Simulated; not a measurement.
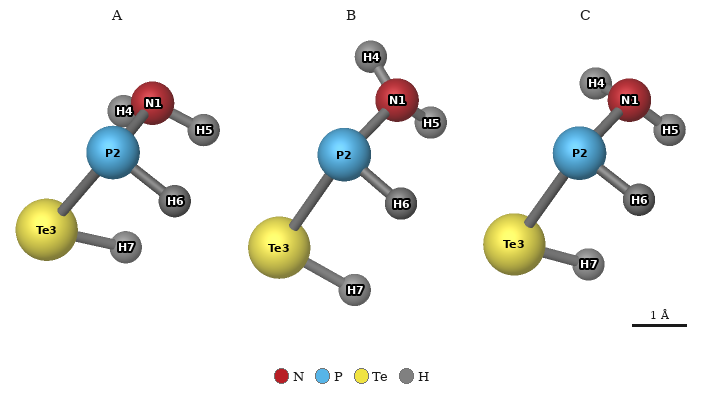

3 geometries from one relaxation of PNH₄Te, in shuffled order. The picture is a ball-and-stick view, seen from a free direction.

The run was meant to prepare an end point of a later path (inversion) calculation, from a guessed geometry; whether the relaxed structure still is that end point isn't judged here.

Theory: RKS PBE-D4/def2-SVPD. Set-up: no spin polarisation; force threshold 0.015 eV/Å; at most 40 steps.

> Order the frames from highest to lowest energy.

A, C, B. They are steps 0, 3, 11, at +16.5 kcal/mol, +3.16 kcal/mol relative to the last. The atom that moves furthest after the best rigid fit is H4 (1.16 Å). By element the largest moves are H 1.16 Å, Te 0.36 Å, P 0.27 Å, N 0.21 Å. Near-neighbour distances that change, for instance: P2–Te3 2.470 → 2.567 Å, N1–H5 1.100 → 1.023 Å, Te3–H7 1.761 → 1.685 Å, N1–P2 1.770 → 1.728 Å. Among the angles between lasting bonds that change: N1–P2–Te3 91.7° → 109.6°, P2–N1–H5 106.3° → 120.0°, H4–N1–H5 103.0° → 110.9°. Among other motions, groups turn about N1–P2 by about 55°. Over 10 accepted moves (11 points after the start) the energy falls by 16.5 kcal/mol. Largest force component: 3.2 eV/Å at the start, 0.0047 eV/Å at the end. The line search rejected the trial step at point 10 of the run, counted from 0. The run took 17 s on 2 threads of AMD EPYC 9R14 (Zen 4), on a shared host, peak memory 0.16 GiB.
